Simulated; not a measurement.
# C3H7FSi: what the fields show

Input

```
crystal:
  periodic: [false, false, false]
  atoms:
    - { symbol: C, position_ang: [-1.0192, 0.4304, 1.1585] }
    - { symbol: C, position_ang: [-0.223, 0.1385, 0.156] }
    - { symbol: Si, position_ang: [0.8697, -1.3343, 0.229] }
    - { symbol: C, position_ang: [-0.0207, 0.9419, -1.1213] }
    - { symbol: F, position_ang: [-0.9388, 1.994, -1.1407] }
    - { symbol: H, position_ang: [-1.71, 1.3652, 1.058] }
    - { symbol: H, position_ang: [-1.128, -0.0956, 2.0701] }
    - { symbol: H, position_ang: [0.6352, -2.2285, -0.8949] }
    - { symbol: H, position_ang: [0.7206, -2.0391, 1.5701] }
    - { symbol: H, position_ang: [2.3128, -0.8841, 0.1455] }
    - { symbol: H, position_ang: [-1.18637, 0.58366, -0.09271] }
    - { symbol: H, position_ang: [0.9376, 1.335, -1.2268] }
basis:
  gaussian: { orbitals: cc-pVDZ }
hamiltonian:
  xc: r2scan
  dispersion: d4
relax:
  f_tol: 0.02
  max_steps: 50
output:
  orbitals: {}
```

Run with:

```sh
dft run input.yaml --threads 2 --pin off --max-ram 3072MiB --backend cpu --events-out ev --progress --plain --runs-dir out
```

The fields are those of the relaxed geometry.

Theory: RKS r2SCAN-D4/cc-pVDZ.

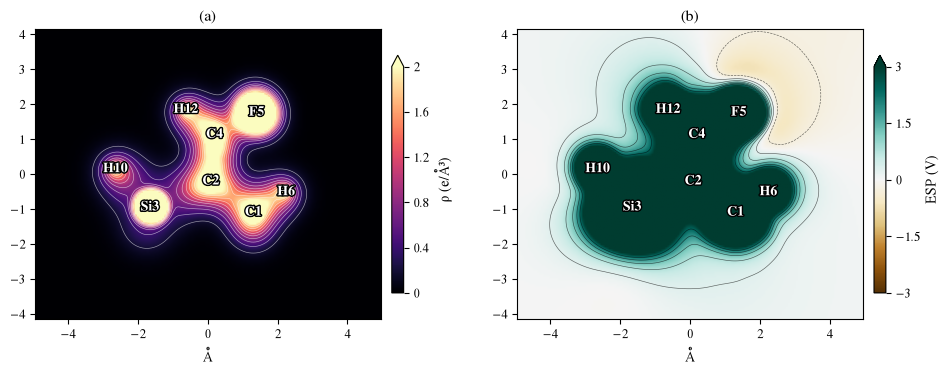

Figure 1. (a) electron density; (b) electrostatic potential on the plane of atoms C2, C4 and F5.

Describe what can be read from this map.

- The section cuts through C, Si, F and H sites.
- C–C (1.34 Å): ρ is about 2.2 e/Å³ halfway.
- C–F (1.35 Å): the density is about 2.1 e/Å³ at the midpoint, with its minimum of 1.6 e/Å³ about 0.5 Å from C.
- C–Si (1.88 Å): ρ at the midpoint is about 0.91 e/Å³.
- C–H (1.09 Å): ρ is about 2 e/Å³ halfway.
- C–C (1.51 Å): the density is about 1.6 e/Å³ at the midpoint.
- In this plane, outside the dense part of the molecule, the potential is most negative (−0.7 V) near F5.

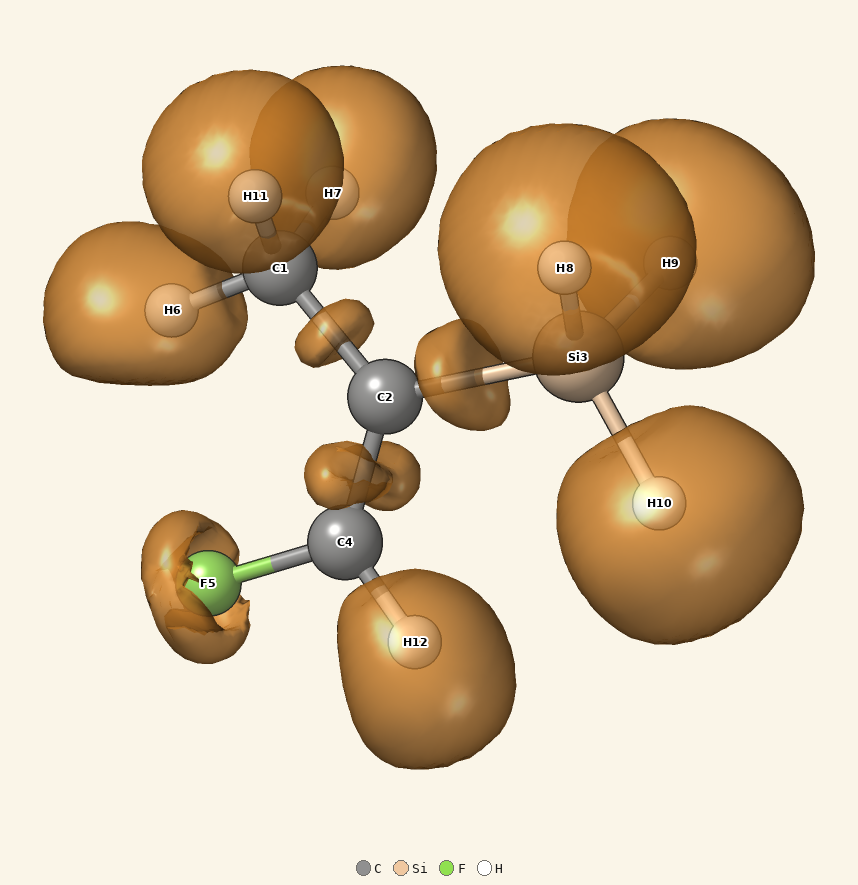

Figure 2. Isosurface of the ELF at 0.85 (orange), seen at a tilt. Core shells and regions of very low density are left out.

What do the ELF domains correspond to?

The surface consists of two regions between bonded C–C atoms (shared pairs), one region between bonded C–Si atoms (shared pairs), seven regions around hydrogen nuclei and one region wrapped around F (its lone pairs, merged into a ring or cap). Profiles from the grid: C–C (1.34 Å): the ELF peaks at about 0.90 between the atoms; a short, multiple covalent bond. C–F (1.35 Å): the ELF peaks at about 0.85 between the atoms: a polar covalent bond.

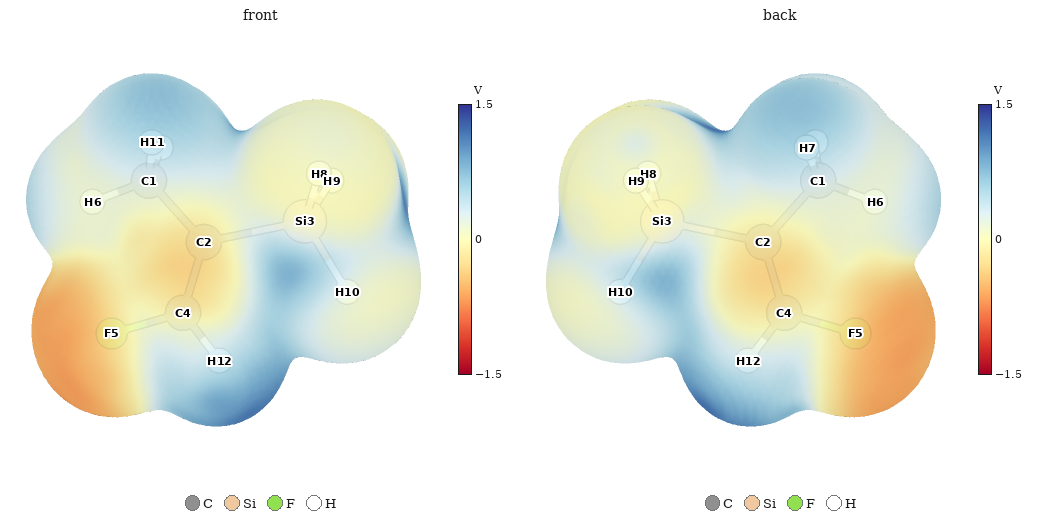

Figure 3. The molecular electrostatic potential painted on the density surface at 0.002 e/bohr³, seen from the front and from behind; the colour scale runs from red (negative) to blue (positive).

Where is the surface potential most negative and most positive?

The most negative region (about −0.6 V) lies over F5, the most positive (about +1.1 V) over Si3 and H12.

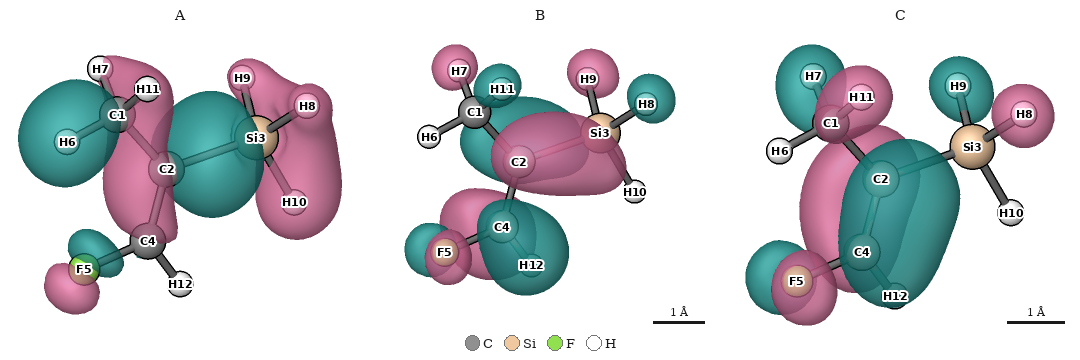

Figure 4. Three frontier orbitals at ±0.1 Å⁻³ᐟ² (teal and pink are the two phases), in no order.

Order the three orbitals by energy and name them.

A is the HOMO−1 (−8.18 eV). It lies mainly on C2 (about 30 %), Si3 (about 25 %), C1 (about 15 %), H6 (about 10 %) and H10 (about 5 %). C is the HOMO (−6.30 eV). By Hirshfeld shares it lies mainly on C2 (about 30 %), C4 (about 30 %) and F5 (about 15 %); π-bonding across C2–C4. B is the LUMO (−0.68 eV). Its weight (Hirshfeld) is mainly on C4 (about 35 %), C2 (about 25 %), Si3 (about 10 %) and F5 (about 10 %); π-antibonding (π*) across C4–C2.

What is the HOMO–LUMO gap?

5.62 eV between the orbital energies.

Timing: the r2SCAN-D4/cc-pVDZ relaxation behind this (12 atoms in its input) took 2.3 min of wall time on 2 threads of Arm Neoverse V1, with a peak memory of 0.17 GiB. The host was shared, so the time is rough. The program was a development build.
